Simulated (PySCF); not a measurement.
# What a change does: NMR shielding calculation on C3H12Si3

System: C3H12Si3, SMILES C1[SiH2]C[SiH2]C[SiH2]1.
Method of the first run: GIAO PBE0/pcSseg-1 NMR shielding, non-relativistic, gas phase (PySCF 2.14.0).

The geometry comes from this level: GFN2-xTB. Text and figures count atoms from 1; the logs count them from 0 in places.

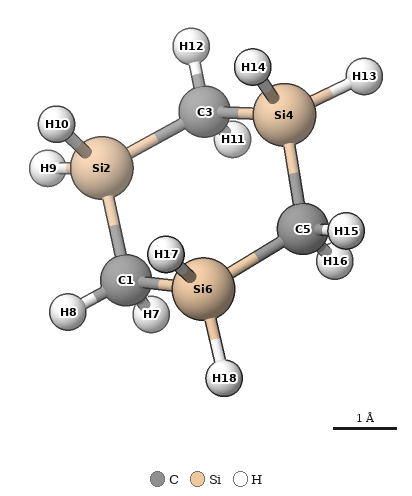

Fig. 1: The input geometry (ball-and-stick view, seen at a tilt; atoms are numbered from 1 in the order of the input). Bond lengths as drawn: C–H 1.09 Å, C–Si 1.90 Å and H–Si 1.47 Å.

Input, the first run:
```
{"job": {"kind": "nmr", "xc": "PBE0", "basis": "pcSseg-1"}, "charge": 0, "multiplicity": 1}
C     -0.725809     1.329542    -0.993229
Si     1.073516     1.466687    -0.399456
C      1.778976    -0.282565    -0.170665
Si     0.750633    -1.399129     0.971594
C     -1.038448    -1.443607     0.334270
Si    -1.838223     0.266393     0.120757
H     -0.734795     0.914220    -2.001160
H     -1.152790     2.327475    -1.077923
H      1.874845     2.203131    -1.393566
H      1.127877     2.203860     0.870636
H      1.865911    -0.759087    -1.147434
H      2.793604    -0.210707     0.217511
H      1.312490    -2.762159     0.981455
H      0.782313    -0.874354     2.344047
H     -1.644515    -2.039248     1.014916
H     -1.060995    -1.966482    -0.622253
H     -2.002457     0.911658     1.430679
H     -3.170893     0.120690    -0.491835
```

The first line tells a small driver script what to run in PySCF; the rest is the geometry in Å.

Command:
```bash
OMP_NUM_THREADS=1 python <driver script> task.json out
```

Hardware: 1 CPU thread, shared host.

Output (the first run):
```
coarse grid: 15576 points
cycle   1  E = -989.3904833058  dE =  2.062e-01  |g| = 5.326e-01  |ddm| = 3.776e+00
cycle   2  E = -989.3570331806  dE =  3.345e-02  |g| = 6.251e-01  |ddm| = 9.641e-01
cycle   3  E = -989.4601338952  dE = -1.031e-01  |g| = 4.950e-02  |ddm| = 6.103e-01
cycle   4  E = -989.4608411452  dE = -7.073e-04  |g| = 1.321e-02  |ddm| = 8.300e-02
cycle   5  E = -989.4608865940  dE = -4.545e-05  |g| = 1.682e-03  |ddm| = 1.758e-02
cycle   6  E = -989.4608875818  dE = -9.878e-07  |g| = 4.608e-04  |ddm| = 3.385e-03
final grid: 133872 points
cycle   7  E = -989.4941769895  dE = -2.061e-05  |g| = 6.908e-03  |ddm| = 2.065e-02
cycle   8  E = -989.4941687723  dE =  8.217e-06  |g| = 8.831e-03  |ddm| = 1.405e-02
cycle   9  E = -989.4941893252  dE = -2.055e-05  |g| = 3.080e-04  |ddm| = 8.102e-03
cycle  10  E = -989.4941893444  dE = -1.915e-08  |g| = 7.862e-05  |ddm| = 4.681e-04
cycle  11  E = -989.4941893461  dE = -1.752e-09  |g| = 2.207e-05  |ddm| = 1.195e-04
cycle  12  E = -989.4941893462  dE = -9.823e-11  |g| = 2.912e-06  |ddm| = 2.770e-05
converged SCF energy = -989.4941893462

GIAO shielding tensors (ppm)
atom      isotropic    diamagn.    paramagn.     s11        s22        s33       span
  0 C      195.514     257.872     -62.358    186.737    192.310    207.496     20.760
  1 Si     392.402     880.301    -487.899    363.710    383.483    430.011     66.301
  2 C      195.479     257.862     -62.384    186.759    192.277    207.400     20.641
  3 Si     392.343     880.311    -487.968    363.805    383.719    429.503     65.698
  4 C      195.461     257.869     -62.408    186.764    192.247    207.373     20.609
  5 Si     392.415     880.307    -487.892    363.665    383.639    429.943     66.278
  6 H       31.892      32.489      -0.597     28.097     28.668     38.912     10.814
  7 H       31.993      30.088       1.905     26.560     28.283     41.136     14.575
  8 H       26.999      28.883      -1.884     22.884     24.903     33.212     10.328
  9 H       27.331      29.644      -2.314     24.404     25.209     32.379      7.975
 10 H       31.891      32.488      -0.597     28.096     28.669     38.908     10.812
 11 H       31.994      30.094       1.900     26.560     28.292     41.131     14.571
 12 H       26.993      28.881      -1.888     22.879     24.895     33.207     10.328
 13 H       27.329      29.651      -2.323     24.408     25.208     32.370      7.962
 14 H       31.994      30.100       1.894     26.562     28.296     41.123     14.561
 15 H       31.887      32.482      -0.595     28.087     28.670     38.906     10.818
 16 H       27.332      29.648      -2.316     24.402     25.213     32.381      7.979
 17 H       27.000      28.886      -1.886     22.883     24.905     33.213     10.330
```

For the second run the input was changed thus:
```diff
+"pop": true
+"scf": {"conv": 1e-07
+"aux": "def2-qzvpp-jkfit"}
```

How does the second run compare with the first run?

The total energy of the second run is 0.03 kcal/mol lower, which measures the change of settings and not a stability. No shielding changes by as much as 0.05 ppm. The SCF takes 7 iterations against 12.

Output (the second run):
```
final grid: 133872 points
cycle   1  E = -989.4257617805  dE =  2.049e-01  |g| = 5.247e-01  |ddm| = 3.775e+00
cycle   2  E = -989.3947232404  dE =  3.104e-02  |g| = 6.113e-01  |ddm| = 9.483e-01
cycle   3  E = -989.4934810154  dE = -9.876e-02  |g| = 4.952e-02  |ddm| = 5.991e-01
cycle   4  E = -989.4941871596  dE = -7.061e-04  |g| = 1.319e-02  |ddm| = 8.281e-02
cycle   5  E = -989.4942325045  dE = -4.534e-05  |g| = 1.684e-03  |ddm| = 1.761e-02
cycle   6  E = -989.4942334944  dE = -9.899e-07  |g| = 4.550e-04  |ddm| = 3.376e-03
cycle   7  E = -989.4942335588  dE = -6.440e-08  |g| = 7.127e-05  |ddm| = 7.687e-04
converged SCF energy = -989.4942335588

GIAO shielding tensors (ppm)
atom      isotropic    diamagn.    paramagn.     s11        s22        s33       span
  0 C      195.508     257.872     -62.364    186.730    192.297    207.498     20.768
  1 Si     392.404     880.301    -487.897    363.709    383.487    430.015     66.307
  2 C      195.470     257.862     -62.392    186.751    192.261    207.398     20.647
  3 Si     392.344     880.311    -487.966    363.803    383.723    429.507     65.705
  4 C      195.452     257.869     -62.417    186.755    192.231    207.371     20.616
  5 Si     392.418     880.307    -487.890    363.663    383.643    429.946     66.283
  6 H       31.892      32.489      -0.597     28.097     28.668     38.912     10.815
  7 H       31.993      30.088       1.905     26.560     28.284     41.136     14.575
  8 H       26.999      28.883      -1.884     22.884     24.902     33.211     10.328
  9 H       27.332      29.644      -2.313     24.405     25.211     32.380      7.975
 10 H       31.891      32.487      -0.597     28.096     28.668     38.908     10.812
 11 H       31.994      30.094       1.900     26.560     28.292     41.131     14.571
 12 H       26.993      28.881      -1.888     22.879     24.894     33.206     10.328
 13 H       27.330      29.651      -2.322     24.409     25.209     32.371      7.962
 14 H       31.994      30.100       1.894     26.562     28.296     41.123     14.561
 15 H       31.887      32.482      -0.595     28.086     28.669     38.905     10.819
 16 H       27.333      29.648      -2.315     24.403     25.214     32.382      7.979
 17 H       27.000      28.886      -1.886     22.883     24.904     33.213     10.330
```

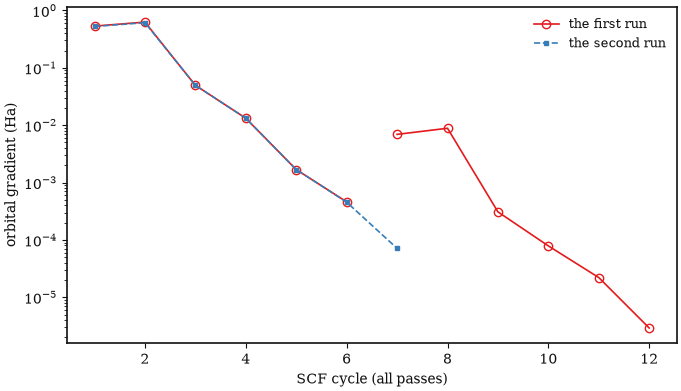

Fig. 2: Convergence of the two runs: orbital gradient against the SCF cycle. A break in a curve parts two SCF passes (coarse and final grid). The first run takes 12 cycles in all, and the second run takes 7.

The two runs side by side:

| quantity | the first run | the second run |
| --- | --- | --- |
| outcome | converged | converged |
| total energy (hartree) | −989.494189 | −989.494234 |
| HOMO (eV) | −8.20 | −8.20 |
| LUMO (eV) | 0.62 | 0.62 |
| dipole moment (D) | 0.89 | 0.89 |
| shielding of C1 (ppm) | 195.5 | 195.5 |
| shielding of Si2 (ppm) | 392.4 | 392.4 |
| shielding of C3 (ppm) | 195.5 | 195.5 |
| shielding of Si4 (ppm) | 392.3 | 392.3 |
| shielding of C5 (ppm) | 195.5 | 195.5 |
| shielding of Si6 (ppm) | 392.4 | 392.4 |
| shielding of H10 (ppm) | 27.3 | 27.3 |
| SCF iterations | 12 | 7 |
| basis functions | 183 | 183 |
| wall time (shared host) | 40 s | 34 s |

Hardware for the timed runs behind this: one thread of Arm Neoverse N1. The machines were shared with other jobs.
